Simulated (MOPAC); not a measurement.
# C2H6O2Si: ts check calculation (part 1 of 2)

- system: C2H6O2Si
- method: PM6, closed shell (MOPAC 23.2.5)

The geometry was optimised with PM6.

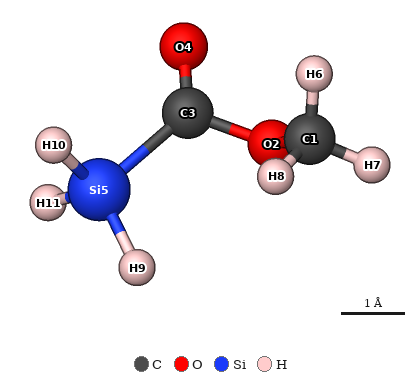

Fig. 1: The input geometry (ball-and-stick view, seen at a tilt; atoms are numbered from 1 in the order of the input). Bond lengths as drawn: C–H 1.09 to 1.10 Å, C–O 1.20 to 1.45 Å, C–Si 1.96 Å and H–Si 1.48 Å.

## The input (run.mop)
```
PM6 FORCETS AUX(PRECISION=6) T=10M THREADS=1


C     -0.012367 +1     0.036478 +1    -0.021390 +1
O      1.417668 +1    -0.000802 +1     0.034413 +1
C      2.110613 +1     1.267038 +1     0.005750 +1
O      2.543521 +1     1.594495 +1     1.078137 +1
Si     2.384534 +1     2.063100 +1    -1.767542 +1
H     -0.402903 +1     0.571890 +1     0.850849 +1
H     -0.290743 +1    -1.025161 +1     0.026501 +1
H     -0.358201 +1     0.483330 +1    -0.958078 +1
H      1.761843 +1     1.192415 +1    -2.787797 +1
H      1.722837 +1     3.385725 +1    -1.694508 +1
H      3.852392 +1     2.167776 +1    -1.927845 +1
```

Machine: 1 thread of Intel Xeon (Sapphire Rapids), 16 GiB of memory available, shared host.

Command:
```bash
mopac run.mop
```

## What the program printed
```
MOPAC v23.2.5
PM6 CALCULATION RESULTS

 *  PM6        - The PM6 Hamiltonian to be used
 *  FORCETS    - VERIFY THAT TRANSITION STATE IS GENUINE
 *  THREADS=1  - MULTI-THREADING NOT USED
 *  AUX        - OUTPUT AUXILIARY INFORMATION
PM6 FORCETS AUX(PRECISION=6) T=10M THREADS=1

   ATOM   CHEMICAL          X               Y               Z
  NUMBER   SYMBOL      (ANGSTROMS)     (ANGSTROMS)     (ANGSTROMS)

     1       C         -0.01236700  *   0.03647800  *  -0.02139000  *
     2       O          1.41766800  *  -0.00080200  *   0.03441300  *
     3       C          2.11061300  *   1.26703800  *   0.00575000  *
     4       O          2.54352100  *   1.59449500  *   1.07813700  *
     5      Si          2.38453400  *   2.06310000  *  -1.76754200  *
     6       H         -0.40290300  *   0.57189000  *   0.85084900  *
     7       H         -0.29074300  *  -1.02516100  *   0.02650100  *
     8       H         -0.35820100  *   0.48333000  *  -0.95807800  *
     9       H          1.76184300  *   1.19241500  *  -2.78779700  *
    10       H          1.72283700  *   3.38572500  *  -1.69450800  *
    11       H          3.85239200  *   2.16777600  *  -1.92784500  *

          CARTESIAN COORDINATES

    NO.       ATOM           X           Y           Z

     1         C         -0.0124      0.0365     -0.0214
     2         O          1.4177     -0.0008      0.0344
     3         C          2.1106      1.2670      0.0057
     4         O          2.5435      1.5945      1.0781
     5        Si          2.3845      2.0631     -1.7675
     6         H         -0.4029      0.5719      0.8508
     7         H         -0.2907     -1.0252      0.0265
     8         H         -0.3582      0.4833     -0.9581
     9         H          1.7618      1.1924     -2.7878
    10         H          1.7228      3.3857     -1.6945
    11         H          3.8524      2.1678     -1.9278

           Empirical Formula: C2 H6 O2 Si  =    11 atoms

      MOLECULAR POINT GROUP   :   C1

      RHF CALCULATION, NO. OF DOUBLY OCCUPIED LEVELS = 15

          HEAT OF FORMATION =     -67.480803 KCALS/MOLE
 DIPOLE           X         Y         Z       TOTAL
 POINT-CHG.    -1.883     2.070    -4.727     5.493
 HYBRID         0.134    -0.522     1.024     1.157
 SUM           -1.749     1.547    -3.704     4.379

          GRADIENT NORM =   0.13382

          ORIENTATION OF MOLECULE IN FORCE CALCULATION

    NO.       ATOM         X         Y         Z

     1          C      -0.0124    0.0365   -0.0214
     2          O       1.4177   -0.0008    0.0344
     3          C       2.1106    1.2670    0.0057
     4          O       2.5435    1.5945    1.0781
     5         Si       2.3845    2.0631   -1.7675
     6          H      -0.4029    0.5719    0.8508
     7          H      -0.2907   -1.0252    0.0265
     8          H      -0.3582    0.4833   -0.9581
     9          H       1.7618    1.1924   -2.7878
    10          H       1.7228    3.3857   -1.6945
    11          H       3.8524    2.1678   -1.9278

    FIRST DERIVATIVES WILL BE USED IN THE CALCULATION OF SECOND DERIVATIVES

          ESTIMATED TIME TO COMPLETE CALCULATION =        0.52 SECONDS
 STEP:   1 TIME =     0.01 SECS, INTEGRAL =      0.01 TIME LEFT:    599.98
 STEP:   2 TIME =     0.01 SECS, INTEGRAL =      0.02 TIME LEFT:    599.98
 STEP:   3 TIME =     0.00 SECS, INTEGRAL =      0.02 TIME LEFT:    599.97
 STEP:   4 TIME =     0.01 SECS, INTEGRAL =      0.03 TIME LEFT:    599.96
 STEP:   5 TIME =     0.00 SECS, INTEGRAL =      0.03 TIME LEFT:    599.96
 STEP:   6 TIME =     0.01 SECS, INTEGRAL =      0.04 TIME LEFT:    599.95
 STEP:   7 TIME =     0.00 SECS, INTEGRAL =      0.04 TIME LEFT:    599.95
 STEP:   8 TIME =     0.01 SECS, INTEGRAL =      0.05 TIME LEFT:    599.94
 STEP:   9 TIME =     0.00 SECS, INTEGRAL =      0.05 TIME LEFT:    599.94
 STEP:  10 TIME =     0.01 SECS, INTEGRAL =      0.06 TIME LEFT:    599.93
 STEP:  11 TIME =     0.00 SECS, INTEGRAL =      0.07 TIME LEFT:    599.93
 STEP:  12 TIME =     0.00 SECS, INTEGRAL =      0.07 TIME LEFT:    599.92
 STEP:  13 TIME =     0.00 SECS, INTEGRAL =      0.07 TIME LEFT:    599.92
 STEP:  14 TIME =     0.00 SECS, INTEGRAL =      0.08 TIME LEFT:    599.91
 STEP:  15 TIME =     0.00 SECS, INTEGRAL =      0.08 TIME LEFT:    599.91
 STEP:  16 TIME =     0.00 SECS, INTEGRAL =      0.09 TIME LEFT:    599.91
 STEP:  17 TIME =     0.00 SECS, INTEGRAL =      0.09 TIME LEFT:    599.90
 STEP:  18 TIME =     0.00 SECS, INTEGRAL =      0.09 TIME LEFT:    599.90
 STEP:  19 TIME =     0.00 SECS, INTEGRAL =      0.10 TIME LEFT:    599.89
 STEP:  20 TIME =     0.00 SECS, INTEGRAL =      0.10 TIME LEFT:    599.89
 STEP:  21 TIME =     0.00 SECS, INTEGRAL =      0.11 TIME LEFT:    599.89
 STEP:  22 TIME =     0.00 SECS, INTEGRAL =      0.11 TIME LEFT:    599.88
 STEP:  23 TIME =     0.00 SECS, INTEGRAL =      0.11 TIME LEFT:    599.88
 STEP:  24 TIME =     0.00 SECS, INTEGRAL =      0.12 TIME LEFT:    599.88
 STEP:  25 TIME =     0.00 SECS, INTEGRAL =      0.12 TIME LEFT:    599.87
 STEP:  26 TIME =     0.00 SECS, INTEGRAL =      0.12 TIME LEFT:    599.87
 STEP:  27 TIME =     0.00 SECS, INTEGRAL =      0.13 TIME LEFT:    599.86
 STEP:  28 TIME =     0.00 SECS, INTEGRAL =      0.13 TIME LEFT:    599.86
 STEP:  29 TIME =     0.00 SECS, INTEGRAL =      0.14 TIME LEFT:    599.86
 STEP:  30 TIME =     0.00 SECS, INTEGRAL =      0.14 TIME LEFT:    599.85
 STEP:  31 TIME =     0.00 SECS, INTEGRAL =      0.14 TIME LEFT:    599.85
 STEP:  32 TIME =     0.00 SECS, INTEGRAL =      0.15 TIME LEFT:    599.84
 STEP:  33 TIME =     0.01 SECS, INTEGRAL =      0.16 TIME LEFT:    599.84

(To convert to Hartree/Bohr^2, multiply by (10^(-21) x N x a0^2)/(4.184 x 627.51) =  0.0642)

           FORCE MATRIX IN MILLIDYNES/ANGSTROM

                  C  1       O  2       C  3       O  4      Si  5       H  6
 ------------------------------------------------------------------------------
     C    1  10.888423
     O    2   3.979180   8.053886
     C    3   0.841917   2.824747  14.311144
     O    4   0.222821   1.956076  12.120531  13.792902
    Si    5   0.103382   0.410067   2.059250   0.602210   7.417371
     H    6   3.417358   0.731050   0.079378   0.031841   0.010920   4.168109
     H    7   3.433454   0.774589   0.074859   0.044380   0.018735   0.428747
     H    8   3.404344   0.705249   0.087721   0.019701   0.033507   0.433930
     H    9   0.011384   0.025268   0.097291   0.070046   2.519148   0.002286
     H   10   0.022855   0.065424   0.177821   0.044738   2.515054   0.002007
     H   11   0.017332   0.069859   0.161761   0.036842   2.504636   0.001015

                  H  7       H  8       H  9       H 10       H 11
 ------------------------------------------------------------------
     H    7   4.207597
     H    8   0.431760   4.155804
     H    9   0.002670   0.003473   2.571729
     H   10   0.004710   0.004488   0.180358   2.571774
     H   11   0.003033   0.001828   0.177313   0.175014   2.564607

          MOLECULAR WEIGHT =   90.15

          ROTATIONAL CONSTANTS IN CM(-1)

          A =    0.18634063   B =    0.09288676   C =    0.06793736

           PRINCIPAL MOMENTS OF INERTIA IN UNITS OF 10**(-40)*GRAM-CM**2

          A =      150.2236   B =      301.3643   C =      412.0377

          HEAT OF FORMATION =     -67.480803 KCALS/MOLE

          ZERO POINT ENERGY      43.029 KCAL/MOL

         NOTE: SYSTEM IS NOT A GROUND STATE, THEREFORE ZERO POINT
         ENERGY IS NOT MEANINGFULL. ZERO POINT ENERGY PRINTED
         DOES NOT INCLUDE THE  6 IMAGINARY FREQUENCIES

                         Atoms used in the FORCETS calculation

             1     C  -0.01236700 +1   0.03647800 +1  -0.02139000 +1
             2     O   1.41766800 +1  -0.00080200 +1   0.03441300 +1
             3     C   2.11061300 +1   1.26703800 +1   0.00575000 +1
             4     O   2.54352100 +1   1.59449500 +1   1.07813700 +1
             5    Si   2.38453400 +1   2.06310000 +1  -1.76754200 +1
             6     H  -0.40290300 +1   0.57189000 +1   0.85084900 +1
             7     H  -0.29074300 +1  -1.02516100 +1   0.02650100 +1
             8     H  -0.35820100 +1   0.48333000 +1  -0.95807800 +1
             9     H   1.76184300 +1   1.19241500 +1  -2.78779700 +1
            10     H   1.72283700 +1   3.38572500 +1  -1.69450800 +1
            11     H   3.85239200 +1   2.16777600 +1  -1.92784500 +1

           NORMAL COORDINATE ANALYSIS (Total motion = 1 Angstrom)

   Root No.       1         2         3         4         5         6         7         8

                 1 A       2 A       3 A       4 A       5 A       6 A       7 A       8 A

                -143.2     -34.1     -12.5     -10.1      -6.9      -1.2       6.1       7.9

           1   -0.0054   -0.0004    0.0009    0.0453    0.0035    0.0313    0.0925    0.0134
           2   -0.0042    0.0075    0.0113   -0.0385    0.1140   -0.0267   -0.0675    0.0364
           3   -0.1131    0.0009   -0.0066    0.0945    0.0343    0.0532   -0.0661    0.0182
           4   -0.0139   -0.0001   -0.0012    0.0480    0.0031    0.0308    0.0930    0.0141
           5    0.0070    0.0032    0.0364   -0.0042    0.0485   -0.0395   -0.0135    0.0635
           6    0.1129   -0.0095    0.0651    0.0504    0.0008    0.0582   -0.0413    0.0202
           7   -0.0081    0.0015   -0.0191    0.0178    0.0600    0.0414    0.0457   -0.0101
           8   -0.0045    0.0031    0.0452    0.0112    0.0171   -0.0448    0.0126    0.0770
           9    0.0104    0.0052    0.0252    0.0031   -0.0172    0.0786   -0.0255    0.0384
          10    0.0803   -0.0011   -0.0756    0.0432    0.0977    0.0385    0.0150   -0.0140
          11   -0.0033   -0.0069    0.1135    0.0430    0.0006   -0.0625    0.0255    0.0680
          12   -0.0229    0.0091    0.0272   -0.0169   -0.0275    0.0851   -0.0170    0.0428
          13   -0.0283   -0.0116    0.0530   -0.0558    0.0522    0.0566    0.0482   -0.0204
          14    0.0022    0.0231   -0.0524   -0.0181    0.0009   -0.0231    0.0286    0.1093
          15    0.0092    0.0122   -0.0075   -0.0213   -0.0258    0.0907   -0.0180    0.0514
          16   -0.1302    0.0064   -0.0496    0.0598    0.0484    0.0321    0.0571    0.0016
          17    0.0242    0.0011    0.0537   -0.0145    0.1336   -0.0272   -0.0817    0.0161
          18   -0.1854    0.0078   -0.0552    0.0861    0.0424    0.0538   -0.0732    0.0254
          19   -0.0058   -0.0030    0.0150    0.0709   -0.0441    0.0219    0.1317    0.0341
          20   -0.0043    0.0078    0.0097   -0.0431    0.1269   -0.0245   -0.0780    0.0302
          21   -0.1115   -0.0064    0.0390    0.1436    0.0427    0.0475   -0.0703    0.0024
          22    0.1177   -0.0047    0.0395    0.0067    0.0022    0.0393    0.0921    0.0060
          23   -0.0409    0.0163   -0.0460   -0.0822    0.1281   -0.0197   -0.0811    0.0432
          24   -0.1752    0.0066   -0.0482    0.0879    0.0415    0.0536   -0.0724    0.0243
          25   -0.0156    0.2383    0.1403   -0.0624    0.0650    0.0568    0.0637   -0.1316
          26   -0.0096   -0.1170   -0.1359   -0.0559   -0.0190   -0.0055    0.0296    0.1903
          27    0.0112   -0.0208    0.0104    0.0150   -0.0166    0.0754   -0.0283    0.0502
          28   -0.0366   -0.2732    0.0040   -0.0895    0.0349    0.0646    0.0334    0.0869
          29   -0.0016   -0.1033   -0.0703   -0.0345   -0.0068   -0.0198    0.0209    0.1591
          30   -0.0051   -0.0618   -0.1257   -0.0288   -0.0406    0.1049   -0.0125    0.1183
          31   -0.0280   -0.0197    0.0585   -0.0634    0.0509    0.0582    0.0481   -0.0185
          32    0.0083    0.3072   -0.0120    0.0186    0.0189   -0.0303    0.0457   -0.0028
          33    0.0136    0.1254    0.0693   -0.0671   -0.0260    0.1005   -0.0079   -0.0054

   Root No.       9        10        11        12        13        14        15        16

                 9 A      10 A      11 A      12 A      13 A      14 A      15 A      16 A

                 106.3     161.9     239.8     412.4     424.8     543.0     633.9     660.6

           1   -0.0047    0.0381   -0.0257    0.0043   -0.0319   -0.0089   -0.0431    0.0190
           2    0.0010    0.0605   -0.0678    0.0167   -0.0248   -0.0013   -0.0165    0.0051
           3    0.0059   -0.0523    0.0019   -0.0153   -0.0091   -0.0002   -0.0051    0.0036
           4   -0.0041    0.0377   -0.0267    0.0142   -0.0298   -0.0033   -0.0268    0.0011
           5   -0.0068    0.0141    0.0771   -0.0232    0.0283   -0.0194   -0.0394    0.0709
           6   -0.0085   -0.0490   -0.0373   -0.0860   -0.0197   -0.0033   -0.0216    0.0229
           7   -0.0001    0.0422   -0.0224   -0.0649    0.0685   -0.0074    0.0793    0.0862
           8   -0.0090    0.0239    0.0720    0.0129   -0.0334   -0.0134   -0.0551   -0.0310
           9   -0.0080    0.0400    0.0267   -0.0050   -0.0062   -0.0093    0.0486   -0.0815
          10   -0.0059   -0.0117    0.0521    0.0630    0.0073   -0.0002    0.0258   -0.0502
          11   -0.0098   -0.0128   -0.0330    0.0815    0.0450    0.0073    0.0556   -0.0333
          12   -0.0050    0.0697    0.0280   -0.0810   -0.0062   -0.0187    0.0389   -0.0285
          13    0.0048   -0.0457    0.0063   -0.0224    0.0066    0.0144   -0.0162   -0.0225
          14    0.0122   -0.0388   -0.0109   -0.0429   -0.0155    0.0203    0.0242   -0.0018
          15    0.0029    0.0007   -0.0061    0.0921    0.0190    0.0198   -0.0234    0.0308
          16   -0.0007    0.0474   -0.0631    0.0615   -0.0531    0.0037   -0.0348   -0.0244
          17    0.2448    0.1082   -0.0863    0.0403   -0.0447    0.0038   -0.0129   -0.0304
          18   -0.1434   -0.0777   -0.0047   -0.0046   -0.0082    0.0018   -0.0068    0.0065
          19   -0.0184   -0.0001    0.0929   -0.0287    0.0286   -0.0222   -0.0512    0.1143
          20    0.0175    0.0726   -0.0990    0.0275   -0.0426    0.0027   -0.0148   -0.0249
          21    0.3024   -0.0115    0.0400    0.0106   -0.0100   -0.0004   -0.0045    0.0007
          22    0.0059    0.0587   -0.0930   -0.0232   -0.0543   -0.0055   -0.0386   -0.0140
          23   -0.2568    0.0324   -0.1320    0.0153   -0.0429    0.0038   -0.0186   -0.0234
          24   -0.1215   -0.0741   -0.0033   -0.0071   -0.0086    0.0015   -0.0067    0.0032
          25    0.0051   -0.1035    0.0178    0.0596   -0.0679   -0.1138    0.0569    0.0199
          26    0.0270   -0.0847   -0.0769   -0.0151    0.0424   -0.2622   -0.0082   -0.0653
          27   -0.0098    0.0747    0.0428    0.0208    0.0163    0.3332   -0.0420    0.0599
          28    0.0045   -0.0514    0.0273    0.0440   -0.0913   -0.0013    0.0863    0.0480
          29    0.0110   -0.0408    0.0051   -0.0063   -0.0742    0.0223    0.0850    0.0385
          30    0.0229   -0.0157   -0.1215    0.0028    0.2498   -0.2053   -0.2486   -0.1306
          31    0.0048   -0.0572    0.0122    0.0096   -0.0272   -0.0144    0.0185    0.0101
          32    0.0147   -0.0341   -0.0455   -0.1421    0.1203    0.0311   -0.1075   -0.1350
          33    0.0053   -0.0973    0.0212    0.3006   -0.1764   -0.2182    0.1686    0.2208

   Root No.      17        18        19        20        21        22        23        24

                17 A      18 A      19 A      20 A      21 A      22 A      23 A      24 A

                 849.2     880.8     895.9     936.8    1067.0    1102.2    1130.9    1248.2

           1   -0.0070   -0.0021    0.0009   -0.0473   -0.0073   -0.0143   -0.2875    0.0022
           2   -0.0069   -0.0027    0.0002   -0.0326   -0.0060    0.0699   -0.0053   -0.0285
           3   -0.0001   -0.0005    0.0000   -0.0002   -0.0711   -0.0056    0.0065   -0.0223
           4   -0.0050   -0.0020   -0.0016   -0.0030    0.0063    0.0056    0.2535   -0.0009
           5   -0.0182   -0.0065   -0.0014   -0.0665    0.0047   -0.0510    0.0493   -0.0060
           6    0.0017    0.0016   -0.0001    0.0156    0.0271    0.0048    0.0071   -0.0030
           7    0.0131    0.0085    0.0032    0.0839   -0.0020    0.0059   -0.0286    0.0013
           8    0.0296    0.0148    0.0028    0.1468   -0.0056    0.0290   -0.0472    0.0029
           9   -0.0065   -0.0047   -0.0012   -0.0627    0.0009   -0.0067   -0.0113   -0.0006
          10    0.0023   -0.0005   -0.0006   -0.0070    0.0004    0.0007   -0.0047    0.0000
          11    0.0004   -0.0011    0.0002   -0.0118    0.0018   -0.0015   -0.0118    0.0001
          12    0.0048    0.0000    0.0001   -0.0003    0.0040    0.0012    0.0050   -0.0002
          13    0.0059   -0.0072   -0.0209   -0.0025    0.0005    0.0012   -0.0011   -0.0002
          14    0.0134   -0.0181    0.0076   -0.0101    0.0004   -0.0008   -0.0012   -0.0000
          15   -0.0251   -0.0105    0.0003    0.0287   -0.0011    0.0007   -0.0043    0.0003
          16    0.0019    0.0009   -0.0011    0.0163    0.3493   -0.1805   -0.1243   -0.1737
          17    0.0059    0.0021   -0.0022    0.0245   -0.0012   -0.1341    0.0624    0.0637
          18   -0.0039   -0.0017    0.0007   -0.0065    0.1200    0.0259   -0.0106   -0.1336
          19   -0.0503   -0.0205   -0.0013   -0.2413   -0.0129    0.3523   -0.0524    0.1294
          20    0.0070    0.0030    0.0001    0.0313    0.0078   -0.0607   -0.0220   -0.0353
          21   -0.0030   -0.0007   -0.0003   -0.0087    0.1512    0.0190   -0.0425    0.2816
          22    0.0043    0.0000   -0.0021    0.0059   -0.3453   -0.1977    0.0049    0.0193
          23    0.0067    0.0026   -0.0026    0.0277    0.0203   -0.1325    0.0441    0.3719
          24    0.0023    0.0014    0.0000    0.0106    0.0984   -0.0146   -0.0447    0.1680
          25   -0.0807   -0.1143    0.3816    0.0472    0.0003   -0.0022    0.0021    0.0016
          26   -0.1688   -0.0503   -0.2420    0.0966   -0.0002    0.0060   -0.0250   -0.0001
          27    0.1830    0.0889   -0.0315   -0.0834   -0.0007   -0.0016    0.0080   -0.0006
          28   -0.1165    0.3109    0.2167   -0.0120   -0.0011   -0.0047    0.0089    0.0005
          29   -0.0631    0.1405    0.1118   -0.0121   -0.0005   -0.0044    0.0043    0.0002
          30    0.2647    0.0660    0.2030   -0.1049    0.0044    0.0064    0.0453   -0.0011
          31    0.0461   -0.0136   -0.0276   -0.0211    0.0013    0.0002    0.0066   -0.0006
          32   -0.1473    0.3829   -0.0907   -0.0073   -0.0002    0.0033   -0.0020   -0.0007
          33    0.2331    0.1749   -0.1673   -0.1011    0.0016   -0.0031    0.0326   -0.0015

   Root No.      25        26        27        28        29        30        31        32

                25 A      26 A      27 A      28 A      29 A      30 A      31 A      32 A

                1252.7    1341.4    1782.7    2081.5    2114.7    2115.5    2671.1    2677.9
```

Run time: the MOPAC run behind this (11 atoms in its input) took 0.24 s (wall time) on one thread of Intel Xeon Platinum 8488C (Sapphire Rapids). The machine was shared with other jobs, which can slow a run.
